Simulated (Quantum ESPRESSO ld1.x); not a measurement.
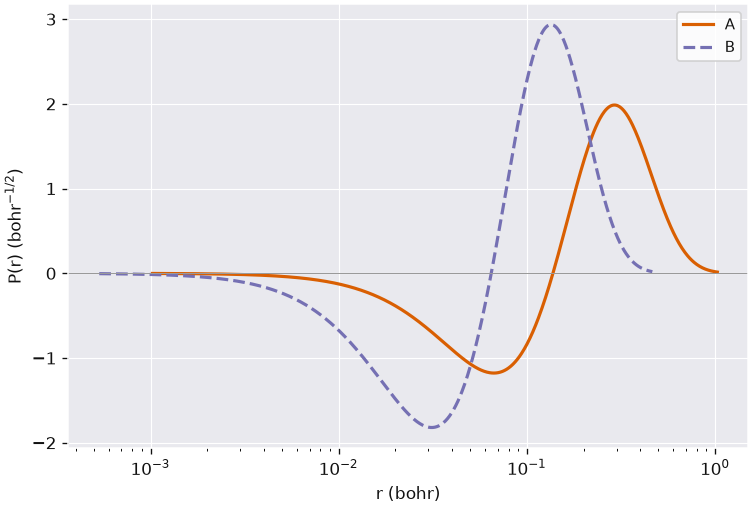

Two nuclei with the same 19 electrons, [Ar] 3d1 (3d3/2: 1), were computed: In³⁰⁺; Pu⁷⁵⁺. Computed with Quantum ESPRESSO ld1.x 7.5: Dirac Kohn-Sham, revPBE, spin-unpolarised, spherical densities, point nucleus.

The plot shows P(r) = r R(r) of the 3p3/2 orbital in both runs (large components where relativistic).

Assign A and B.

Answer. A is In³⁰⁺ (⟨r⟩ = 0.314 bohr, eigenvalue −1853 eV); B is Pu⁷⁵⁺ (⟨r⟩ = 0.142 bohr, eigenvalue −9989 eV). The larger nuclear charge pulls the orbital in.

Run times: of two timed runs behind this, the shorter needed 0.76 s of wall time and the longer 1.5 s, on one thread (processor not recorded).
